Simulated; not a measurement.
**Magnetic state of Os/1 ML Co on Os(0001), hcp site, 2 substrate layers from several starts**

Wanted: the moments of Os/1 ML Co on Os(0001), hcp site, 2 substrate layers and the energy of each order that was tried.

Calculated with an electronic-structure code; PBE; plane-wave spin-polarised DFT, collinear, PAW, self-consistent single point; PAW set soft_1.

In doubt: warnings of the run leave room for a lower electronic state (step 3), so energies may not be the lowest and differences between runs may mislead.

## (1) The structure

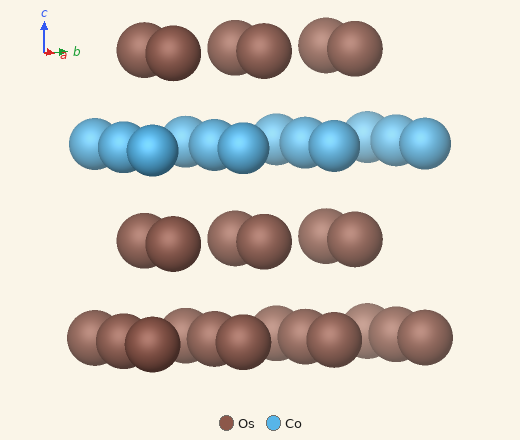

The starting structure, seen from the side, with the c axis up (osmium brown, cobalt blue). 2×3×1 cells are drawn. Some periodic images of atoms are drawn too.

The cell holds 4 atoms: 3 Os and 1 Co. Cell: a = 2.734 Å, b = 2.734 Å, c = 20.335 Å, α = 90.0°, β = 90.0°, γ = 120.0°. pseudomorphic film on the measured substrate lattice, hard-sphere layer spacings, unrelaxed, 14 A of vacuum. Vacuum lies along c.

## (2) Run 1 (ferro +)

A self-consistent run from these starting moments shows which magnetic state they lead to.

All moments start parallel, the simplest order.

input.yaml reads:

```yaml
crystal:
  lattice:
    - [2.7341, 0.0, 0.0]
    - [-1.36705, 2.3678, 0.0]
    - [0.0, 0.0, 20.334623]
  atoms:
    - { symbol: Os, position: [0.0, 0.0, 0.34424] }
    - { symbol: Os, position: [0.666667, 0.333333, 0.450456] }
    - { symbol: Co, position: [0.0, 0.0, 0.553108], spin: 2.0 }
    - { symbol: Os, position: [0.666667, 0.333333, 0.65576] }
magnetization:
  spin_polarized: true
kpoints:
  mp_grid: { grid: [14, 14, 1] }
hamiltonian:
  xc: pbe
  pseudopotentials: { kind: paw, paw: { folder: soft_1 } }
scf:
  occupations: { method: fermi_dirac, width: 0.15 }
checkpoint:
  write: ground.run
  compress: false
  write_wavefunctions: false
  write_every: 100000
```

Run with:

```bash
$ dft run input.yaml --threads 4 --pin off --max-ram 8192MiB --backend cpu --events-out ev --progress --plain --runs-dir out
```

Numbers of over 12 decimals in the logs are rounded to 6 here.

The log of the run:

```text
Warning: the atoms were moved onto the symmetric positions of the space group found under crystal.symmetry.tolerance 1.0e-5 (fractional; no operation is sought that the atoms, as they stand in a round, miss by more than twice it, and no atom is moved by as much as it), and the run uses the moved positions. Before a round's move an operation carried an atom to 1.37e-6 Å from where it should land, the largest such dist [...]
band count auto-derived: 42 (N_el = 65.0; filled up to band 33; 41 by the electrons, moments and atoms)
Engine: dft, aarch64-unknown-linux-gnu
Pseudopotentials: kind: paw
Pseudopotential: Os, paw, valence charge 16, recommended cutoff 420 eV (normal), soft_1/Os.paw
Pseudopotential: Co, paw, valence charge 17, recommended cutoff 420 eV (normal), soft_1/Co.paw
Functional definition: PBE
  parameter kappa = 0.804
  parameter beta = 0.066725
  exchange = pbe_x(kappa = kappa, mu = beta*pi^2/3)
  correlation = pbe_c(beta = beta)
Crystal: 4 atoms, lattice volume = 131.642 Å³
Basis set: ecut = 420 eV, 2581 PW (Γ)
Bands: 42, of which v1, the nominal top of the filled ones, is band 33 counted from 1 (32 counted from 0)
Symmetry: 6 space group operations
Space group: P3m1 (ITA 156), of the structure as read, at distance tolerance 5.1e-5 Å
Magnetic group: BNS 156.49 (UNI 1279), of the structure as read, at distance tolerance 5.1e-5 Å
k-points: 24 of 196 (time reversal used)
Non-local potential: Os, projectors of the file, l = 0: 3, l = 1: 2, l = 2: 2, l = 3: 1
Non-local potential: Co, projectors of the file, l = 0: 3, l = 1: 2, l = 2: 3, l = 3: 1
PAW form: soft (Blöchl's): semilocal exchange-correlation on the pseudo side does not see the compensation charge
PAW one-centre angular grid: Os, 590 points (default); XC on 64 Gauss nodes
PAW one-centre angular grid: Co, 590 points (default); XC on 64 Gauss nodes
Initial density: superposition of atomic densities (neutral atoms: chi_scale 0, normalization atom)
Starting moments: Σ|m| = 2 μB on 1 of 4 sites
Initial wavefunctions: pseudopotential atomic-orbital guess
Functional: x = pbe(κ = 0.804, μ = 0.219515), c = pbe(β = 0.066725)
SCF iter   1: F=—  HF=-39281.570482 eV  |F-HF|=—  |Δ(HF+E_count)|=         —  Δρ=2.47e-2 (↑2.47e-2 ↓1.99e-2)  dr2=5.89e0  dr2_m=1.47e-1  M=1.491 μB ∫|m|=1.759 μB  β_m=0.30  ethr=3.10e-3  ⟨swp⟩=8.8  Hψ=9576  notcnv=0  defer=1
Mixer restart at iter 1: flushing history
preconditioner: auto → LDOS  [metal: Δε(μ)=0.010 eV  Ē_g=6.475 eV  σ=0.150 eV  W_gap=0.02  n_scr=14 (ndim 8)  ℏωp=18.6 eV  f_vac=0.502  D(μ)=4.73/eV (n_scr^D=16)]
spin=Collinear: LDOS preconditioning applied to the charge; magnetization (m = ρ↑ − ρ↓) channel mixes plain (no charge-response kernel on spin).
SCF iter   2: F=—  HF=-39280.895040 eV  |F-HF|=—  |Δ(HF+E_count)|=   6.75e-1  Δρ=1.39e-2 (↑1.19e-2 ↓1.39e-2)  dr2=1.42e0  dr2_m=7.01e-2  M=1.455 μB ∫|m|=1.784 μB  β_m=0.40  ethr=3.10e-3  ⟨swp⟩=2.2  Hψ=3503  notcnv=0  defer=9
SCF iter   3: F=—  HF=-39281.124007 eV  |F-HF|=—  |Δ(HF+E_count)|=   2.29e-1  Δρ=7.79e-3 (↑7.79e-3 ↓7.53e-3)  dr2=1.41e-1  dr2_m=5.28e-2  M=1.350 μB ∫|m|=1.743 μB  β_m=0.48  ethr=2.18e-3  ⟨swp⟩=3.0  Hψ=3261  notcnv=0  defer=9
SCF iter   4: F=—  HF=-39281.246754 eV  |F-HF|=—  |Δ(HF+E_count)|=   1.23e-1  Δρ=8.07e-3 (↑4.08e-3 ↓8.07e-3)  dr2=2.93e-2  dr2_m=4.16e-2  M=1.239 μB ∫|m|=1.662 μB  β_m=0.74  ethr=2.17e-4  ⟨swp⟩=2.1  Hψ=3367  notcnv=0  defer=9
SCF iter   5: F=—  HF=-39281.280381 eV  |F-HF|=—  |Δ(HF+E_count)|=   3.36e-2  Δρ=4.36e-3 (↑2.89e-3 ↓4.36e-3)  dr2=1.84e-2  dr2_m=1.53e-2  M=1.154 μB ∫|m|=1.583 μB  β_m=0.87  ethr=4.51e-5  ⟨swp⟩=2.4  Hψ=3617  notcnv=0  defer=12
SCF iter   6: F=—  HF=-39281.284735 eV  |F-HF|=—  |Δ(HF+E_count)|=   4.35e-3  Δρ=1.27e-3 (↑1.27e-3 ↓1.20e-3)  dr2=2.37e-2  dr2_m=4.77e-5  M=1.138 μB ∫|m|=1.555 μB  β_m=0.73  ethr=2.82e-5  ⟨swp⟩=2.9  Hψ=4001  notcnv=0  defer=12
SCF iter   7: F=—  HF=-39281.279516 eV  |F-HF|=—  |Δ(HF+E_count)|=   5.22e-3  Δρ=3.72e-4 (↑3.72e-4 ↓1.34e-4)  dr2=4.18e-4  dr2_m=2.64e-5  M=1.132 μB ∫|m|=1.548 μB  β_m=0.73  ethr=2.82e-5  ⟨swp⟩=2.5  Hψ=3345  notcnv=0  defer=12
SCF iter   8: F=—  HF=-39281.279564 eV  |F-HF|=—  |Δ(HF+E_count)|=   4.88e-5  Δρ=1.88e-4 (↑1.88e-4 ↓8.73e-5)  dr2=1.29e-4  dr2_m=4.62e-6  M=1.134 μB ∫|m|=1.546 μB  β_m=0.68  ethr=6.42e-7  ⟨swp⟩=2.5  Hψ=3558  notcnv=0  defer=12
SCF iter   9: F=—  HF=-39281.279554 eV  |F-HF|=—  |Δ(HF+E_count)|=   1.02e-5  Δρ=8.78e-5 (↑8.78e-5 ↓2.89e-5)  dr2=4.96e-6  dr2_m=3.80e-6  M=1.131 μB ∫|m|=1.542 μB  β_m=0.76  ethr=1.98e-7  ⟨swp⟩=2.1  Hψ=2758  notcnv=0  defer=12
SCF iter  10: F=—  HF=-39281.279557 eV  |F-HF|=—  |Δ(HF+E_count)|=   3.34e-6  Δρ=1.46e-5 (↑1.46e-5 ↓9.21e-6)  dr2=1.22e-6  dr2_m=8.54e-8  M=1.130 μB ∫|m|=1.540 μB  β_m=0.71  ethr=7.64e-9  ⟨swp⟩=2.6  Hψ=3616  notcnv=0  defer=12
SCF iter  11: F=—  HF=-39281.279559 eV  |F-HF|=—  |Δ(HF+E_count)|=   1.46e-6  Δρ=1.17e-5 (↑5.69e-6 ↓1.17e-5)  dr2=3.63e-7  dr2_m=3.78e-8  M=1.131 μB ∫|m|=1.540 μB  β_m=0.78  ethr=1.87e-9  ⟨swp⟩=2.3  Hψ=3113  notcnv=0  defer=12
SCF iter  12: F=—  HF=-39281.279559 eV  |F-HF|=—  |Δ(HF+E_count)|=   1.62e-7  Δρ=2.59e-6 (↑2.47e-6 ↓2.59e-6)  dr2=1.40e-8  dr2_m=4.20e-9  M=1.131 μB ∫|m|=1.540 μB  β_m=0.81  ethr=5.59e-10  ⟨swp⟩=2.0  Hψ=2531  notcnv=0  defer=12
SCF iter  13: F=—  HF=-39281.279559 eV  |F-HF|=—  |Δ(HF+E_count)|=   1.22e-8  Δρ=6.70e-6 (↑3.89e-6 ↓6.70e-6)  dr2=1.71e-7  dr2_m=3.61e-9  M=1.131 μB ∫|m|=1.540 μB  β_m=0.72  ethr=2.15e-11  ⟨swp⟩=3.3  Hψ=4533  notcnv=0  defer=12
SCF iter  14: F=-39281.279559 eV  HF=-39281.279559 eV  |F-HF|=3.97e-8  |Δ(HF+E_count)|=   3.92e-9  Δρ=3.41e-6 (↑1.49e-6 ↓3.41e-6)  dr2=4.21e-8  dr2_m=1.79e-9  M=1.131 μB ∫|m|=1.540 μB  ethr=2.15e-11  ⟨swp⟩=1.2  Hψ=5509  notcnv=0
SCF 1 converged in 14 iterations: F = -39281.279559 eV  dr2 = 4.21e-8
  greatest PAW one-centre occupation: 1.001 electrons in one spin orbital (limit 2), on the Co atom at site 2 (counted from 0), in its partial waves of l = 1
SCF converged after 14 iterations
Magnetization: 1.1305 μB (33.0653 up, 31.9347 down)
Absolute magnetization: 1.5470 μB (∫|ρ↑−ρ↓|, with the PAW one-centre terms)
Spin contamination: 0.2291 ħ² per cell (⟨S²⟩ above its minimum at these occupations)
Per-site moments (μB) at R_I (Å): [(-0.070342, 1.103526), (-0.010029, 1.079534), (1.224570, 1.079534), (0.032387, 1.079534)]
Free energy (F): -39281.279559 eV
Harris-Foulkes:  -39281.279559 eV  (|F-HF|=3.97e-8)
Internal energy: -39280.918734 eV  (E = F + TS)
E sigma→0 (E₀):  -39281.099147 eV
Entropy (-TS):   -0.360825 eV (-90.206 meV/atom)
Fermi energy:    6.659190 eV
--- Per-component energies (eV) ---
  E_band       = -1550.078762
  E_kinetic    = 1753.851748
  E_local      = -76723.089594  (includes V_loc(G=0)·N_el)
  E_nonlocal   = 1024.194268
  E_hartree    = 37272.934074
  E_xc         = -786.986465
  E_vxc        = -848.131567  (∫ρ·V_xc dr)
  E_paw        = -28712.401604  (= ΣΔE_a)
  E_vpaw       = -1302.743764  (= ΣTr[D̂ρ^β])
  E_aug_tail   = 0.001303  (compensation charges beyond the density's cutoff)
  E_ewald      = 26890.577535
  E_smearing   = -0.360825  (= −TS)
  E_closure    = -0.000000  (closes the sum)
  Σ components = -39281.279559   (vs F -39281.279559, Δ=0.00e0)
```

Run time: 11 s. Hardware: 4 threads of Arm Neoverse V1, shared host; peak memory 0.51 GiB; 41 s of CPU time.

Reading the cycles: dr2 is the Hartree energy of the density residual (eV), the measure of convergence; HF is the Harris–Foulkes estimate of the energy, which meets the free energy F at convergence.

Site moment by atom:

```csv
atom,site moment (μB)
Os1,-0.07
Os2,-0.01
Co3,1.22
Os4,0.03
```

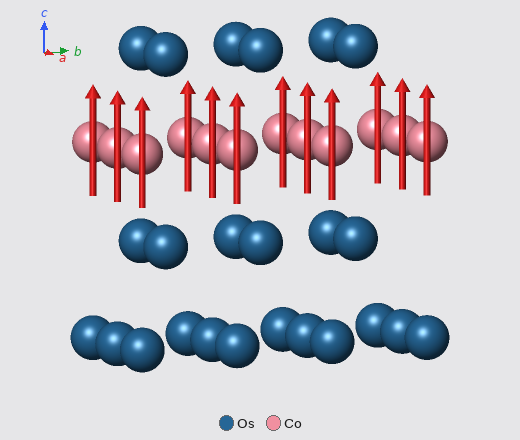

Site moment as arrows, the longest 1.22 μB. Up and down stand for the sign. Arrows give size and sign along the axis of quantisation, drawn up and down the page. 2×3×1 cells are drawn. Some periodic images of atoms are drawn too.

The run ends ferromagnetic, with moments up to 1.22 μB.

## (3) Run 2 (antiferro q=(0,1/2,0) +−)

Wavevectors q are in fractions of the reciprocal vectors of the first cell as typed.

Now an order with opposed moments, at the same cutoff and smearing.

This order needs a doubled cell of 8 atoms.

input.yaml, the sections that differ from step 2:

```yaml
crystal:
  lattice:
    - [2.7341, 0.0, 0.0]
    - [-2.7341, 4.7356, 0.0]
    - [0.0, 0.0, 20.334623]
  atoms:
    - { symbol: Os, position: [0.0, 0.0, 0.34424] }
    - { symbol: Os, position: [0.0, 0.5, 0.34424] }
    - { symbol: Os, position: [0.666667, 0.1666665, 0.450456] }
    - { symbol: Os, position: [0.666667, 0.6666665, 0.450456] }
    - { symbol: Co, position: [0.0, 0.0, 0.553108], spin: 2.0 }
    - { symbol: Co, position: [0.0, 0.5, 0.553108], spin: -2.0 }
    - { symbol: Os, position: [0.666667, 0.1666665, 0.65576] }
    - { symbol: Os, position: [0.666667, 0.6666665, 0.65576] }
kpoints:
  mp_grid: { grid: [14, 7, 1] }
# magnetization, hamiltonian, scf, checkpoint: as in step 2
```

The log of the run:

```text
[...]
Crystal: 8 atoms, lattice volume = 263.285 Å³
Basis set: ecut = 420 eV, 5137 PW (Γ)
Bands: 83, of which v1, the nominal top of the filled ones, is band 65 counted from 1 (64 counted from 0)
Symmetry: 2 space group operations
[...]
k-points: 32 of 98 (time reversal used)
[...]
Starting moments: Σ|m| = 4 μB on 2 of 8 sites
Starting magnetic order: antiferromagnet; a translation exchanges its spin sublattices: spin-degenerate at every k-point
[...]
SCF iter   1: F=—  HF=-78563.076940 eV  |F-HF|=—  |Δ(HF+E_count)|=         —  Δρ=2.97e-2 (↑2.97e-2 ↓2.97e-2)  dr2=1.08e1  dr2_m=1.20e0  M=0.000 μB ∫|m|=2.919 μB  β_m=0.30  ethr=3.10e-3  ⟨swp⟩=7.9  Hψ=11987  notcnv=0  defer=25
[...]
SCF iter  16: F=-78562.491297 eV  HF=-78562.491297 eV  |F-HF|=4.34e-8  |Δ(HF+E_count)|=   6.25e-8  Δρ=1.69e-6 (↑1.69e-6 ↓1.68e-6)  dr2=4.59e-8  dr2_m=1.12e-9  M=0.000 μB ∫|m|=1.789 μB  ethr=5.84e-12  ⟨swp⟩=1.1  Hψ=9006  notcnv=0
SCF 1 converged in 16 iterations: F = -78562.491297 eV  dr2 = 4.59e-8
[...]
Starting moments: Σ|m| = 4 μB on 2 of 8 sites; this step starts from the density that it was given
[...]
the translation (0, 0.5, 0) carries every atom to within crystal.symmetry.tolerance of an atom of its element with the starting moment reversed, but both spin channels are solved: the run starts from a saved state that isn't shown to keep it, or this solve from the single point that its walk made first
iter 1 solved again at ethr=3.56e-11 eV; its pass at ethr=7.69e-7 eV (dr2=4.63e-8 eV) is discarded
[...]
SCF iter   4: F=—  HF=-78562.559278 eV  |F-HF|=—  |Δ(HF+E_count)|=   9.97e-3  Δρ=8.16e-4 (↑8.16e-4 ↓3.90e-4)  dr2=8.60e-3  dr2_m=1.17e-4  M=-2.263 μB ∫|m|=3.083 μB  ethr=7.69e-7  ⟨swp⟩=1.2  Hψ=12932  notcnv=0
this SCF's setup event announced max_iter 4: a cap that the engine derives, which gives way to 184 iterations because this look along open shells stands lower than the state that it set out from. From here on the SCF can send more iterations than it announced.
SCF iter   5: F=—  HF=-78562.559125 eV  |F-HF|=—  |Δ(HF+E_count)|=   1.52e-4  Δρ=1.10e-4 (↑1.10e-4 ↓6.34e-5)  dr2=6.25e-4  dr2_m=2.16e-6  M=-2.260 μB ∫|m|=3.079 μB  ethr=7.69e-7  ⟨swp⟩=1.0  Hψ=11062  notcnv=0
[...]
SCF iter  11: F=-78562.559118 eV  HF=-78562.559118 eV  |F-HF|=1.81e-8  |Δ(HF+E_count)|=  4.37e-11  Δρ=3.77e-7 (↑3.77e-7 ↓3.48e-7)  dr2=1.83e-8  dr2_m=7.19e-12  M=-2.261 μB ∫|m|=3.080 μB  ethr=1.45e-11  ⟨swp⟩=1.0  Hψ=10880  notcnv=0
SCF 2 converged in 11 iterations: F = -78562.559118 eV  dr2 = 1.83e-8
[...]
WARN: an SCF from ferromagnetic starting moments (0.00, 0.00, 0.00, 0.00, -2.00, -2.00, 0.00, 0.00 Bohr magnetons, atom by atom) was not made, by what the run has read of turns of its moments that order reads lower: the deck asks for what bars it, or types moments that do (magnetization.spin_polarized, in the input reference, names some of the keys), or the run goes by scf.lower_state_search: light, the default, which as a rule tries one only behind a close that has lost an order of both signs, or on which an open d or half-filled 4f shell of a PAW file has lost a moment that was set nearer to Hund's than to what is left; [rest of the remark cut]
SCF converged after 16 iterations
Magnetization: 0.0000 μB (65.0000 up, 65.0000 down)
Absolute magnetization: 1.7971 μB (∫|ρ↑−ρ↓|, with the PAW one-centre terms)
[...]
Per-site moments (μB) at R_I (Å): [(0.026669, 1.103526), (-0.026669, 1.103526), (-0.00676004, 1.079534), (0.00676004, 1.079534), (0.734121, 1.079534), (-0.734121, 1.079534), (0.022068, 1.079534), (-0.022068, 1.079534)]
Free energy (F): -78562.491297 eV
[...]
Internal energy: -78561.728237 eV  (E = F + TS)
E sigma→0 (E₀):  -78562.109767 eV
Entropy (-TS):   -0.763059 eV (-95.382 meV/atom)
Fermi energy:    6.658892 eV
[...]
```

Run time: 5.6 min. Hardware: 4 threads; peak memory 3.3 GiB; 22 min of CPU time.

Site moment by atom:

```csv
atom,site moment (μB)
Os1,0.027
Os2,-0.027
Os3,-0.007
Os4,0.007
Co5,0.734
Co6,-0.734
Os7,0.022
Os8,-0.022
```

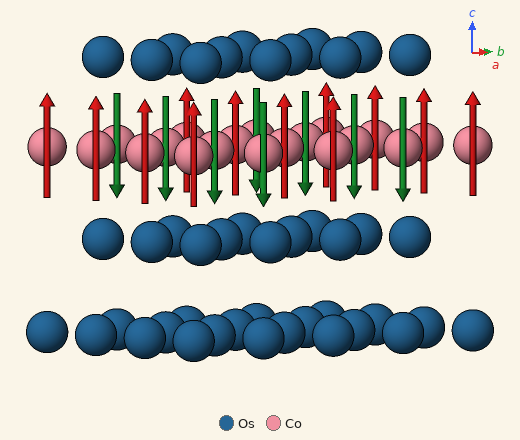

Site moment as arrows, the longest 0.734 μB. Up and down stand for the sign. Arrows give size and sign along the axis of quantisation, drawn up and down the page. The two directions have two colours. 3×2×1 cells are drawn. Some periodic images of atoms are drawn too.

The run ends antiferromagnetic, with moments up to 0.734 μB, 8.48 meV an atom above the first run in free energy.

## (4) Ranking

Lowest of the starts tried; no proof of the ground state. Ranking, by row:

```csv
typed order,final state,order kept,energy over the lowest (meV an atom),energy (meV a magnetic atom),largest moment (μB),net moment (μB a cell),atoms
ferro +,ferromagnetic,yes,0,0,1.225,1.131,4
"antiferro q=(0,1/2,0) +-",antiferromagnetic,yes,8.478,33.91,0.734,0,8
```

## (5) What came out

```yaml
lowest_state_found: ferromagnetic (typed ferro +)
largest_site_moment_in_that_state: 1.22 μB
net_moment_a_cell_in_that_state: 1.13 μB
next_state: antiferromagnetic, 33.9 meV a magnetic atom higher
```

In words: Of the runs that finished, the ferromagnetic state from the start «ferro +» lies lowest, with moments up to 1.22 μB, 34 meV a magnetic atom below the next, an antiferromagnetic state. These are free energies at a smearing of 0.15 eV; extrapolated to zero width the step to the next state is 44.3 meV a magnetic atom.

To bear in mind: Only free energies at a smearing of 0.15 eV are compared; with states at the Fermi level the differences shift at zero width. Only 2 distinct collinear end states were compared; further patterns, canted and longer-period orders are not in the ranking.

[Logs and program files are shortened in this print: banners, set-up blocks, solver, clock and traceback lines can be left out without a mark of their own.]

[Logs are printed without paths, hosts, clocks, repeated set-up lines and the standing remarks that a program may print on its own settings, such as how far it seeks lower states.]

[Hosts, paths, dates, database ids (printed as entryN), source tags and the programs' standing remarks are cut or masked in the printed files.]

[Where a cell is said to come from a database of computed structures, the database is the Materials Project.]
